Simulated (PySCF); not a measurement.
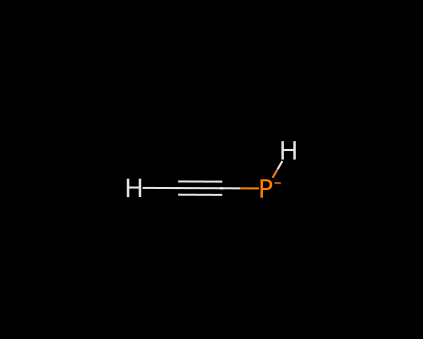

Simulated data, not a measurement (program: PySCF).

State: charge −1, singlet.

Write the SMILES.

C#C[PH-]

What is the molecular formula?

C2H2P, charge -1.

Timing: the TDDFT B3LYP/def2-SVPD run behind this (5 atoms in its input) needed 7.3 s of wall time on one thread (processor not recorded).
